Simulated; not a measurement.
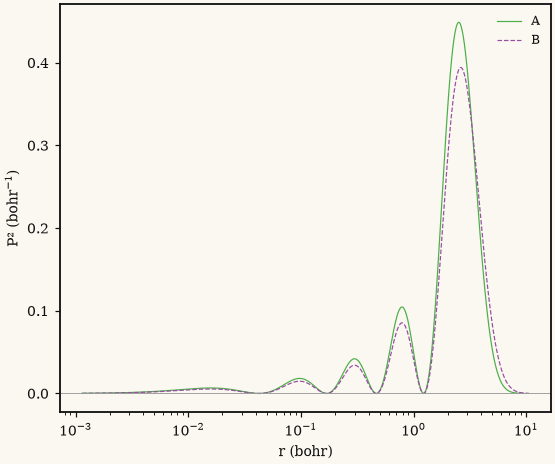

Two charge states of ruthenium were computed: Ru in [Kr] 4d6 5s2 (open shells shared over both j by 2j + 1); Ru⁺ in [Kr] 4d6 5s1 (open shells shared over both j by 2j + 1). Theory: Dirac Kohn-Sham, LDA (Slater exchange, Perdew-Wang correlation), spin-unpolarised, spherical densities, point nucleus (computed with the in-house radial solver).

The plot shows P² of the 5s orbital in both runs (large components where relativistic).

Question: Which curve belongs to which run?

Answer: A is Ru⁺ in [Kr] 4d6 5s1 (open shells shared over both j by 2j + 1) (⟨r⟩ = 2.91 bohr, eigenvalue −12.1 eV); B is Ru in [Kr] 4d6 5s2 (open shells shared over both j by 2j + 1) (⟨r⟩ = 3.17 bohr, eigenvalue −5.42 eV). Fewer electrons screen less, so the orbital shrinks.

Cost: two timed runs behind this needed 0.12 s of wall time each, on one thread of Arm Neoverse V2. The hosts were shared, so the times are rough.
